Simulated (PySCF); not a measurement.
Consider C6H11N.

Input file:

```
{"job": {"kind": "uv", "xc": "CAM-B3LYP", "basis": "def2-SVPD", "nstates": 8, "ntriplets": 3}, "charge": 0, "multiplicity": 1}
C      2.607703     0.056077    -0.508295
C      1.256271     0.625413    -0.794207
C      0.109106     0.183922    -0.304806
C     -1.249083     0.772422    -0.585732
C     -2.104564     0.195226     0.541173
N     -1.532155    -1.126963     0.717490
C     -0.087677    -0.965820     0.651094
H      2.546938    -0.800961     0.155567
H      3.240628     0.813415    -0.045005
H      3.089725    -0.251381    -1.436112
H      1.247237     1.477138    -1.462442
H     -1.242174     1.861215    -0.600942
H     -1.612711     0.412366    -1.550526
H     -2.013175     0.829536     1.441150
H     -3.161271     0.112487     0.280588
H     -1.836041    -1.576527     1.573664
H      0.364874    -1.893654     0.289469
H      0.367609    -0.717593     1.626218
```

Launched as:

```sh
OMP_NUM_THREADS=1 python probes_run.py task.json out
```

Geometry: GFN2-xTB.

These are results of CAM-B3LYP/def2-SVPD, SCF density, gas phase in PySCF, not measurements.

What can the converged electron density and electron localisation function tell about the bonding?

Answer. C–C (1.32 Å): the density is about 2.3 e/Å³ at the midpoint; the ELF peaks at about 0.90 between the atoms (a short, multiple covalent bond).
C–N (1.45 Å): ρ at the midpoint is about 1.9 e/Å³; the ELF peaks at about 0.95 between the atoms, as expected for localised, covalent bonding.
N–H (1.01 Å): ρ is about 2.8 e/Å³ halfway; the ELF climbs to about 1 towards the hydrogen, as it does in any bond to H (an ordinary covalent bond to hydrogen).
C–C (1.49 Å): ρ is about 1.7 e/Å³ halfway; the ELF peaks at about 0.95 between the atoms: a shared electron pair.

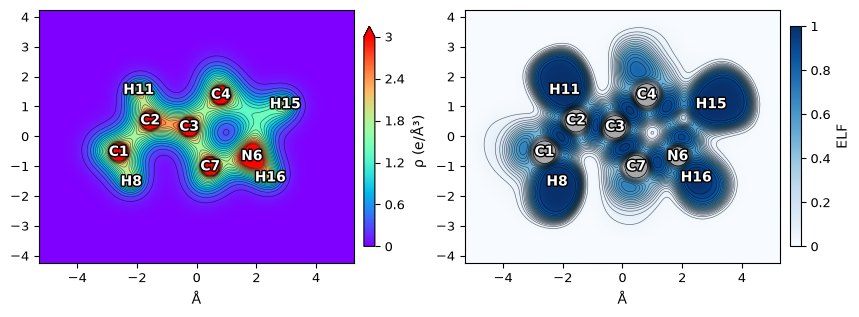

Computed electron density and electron localisation function on the plane of atoms C2, C3 and C7, in this order. Grey discs cover the atomic cores in the ELF map. 

Timing: the TDDFT CAM-B3LYP/def2-SVPD run behind this (18 atoms in its input) took 50 s of wall time on one thread of Arm Neoverse V1, with a peak memory of 1 GiB. The host was shared with other jobs.
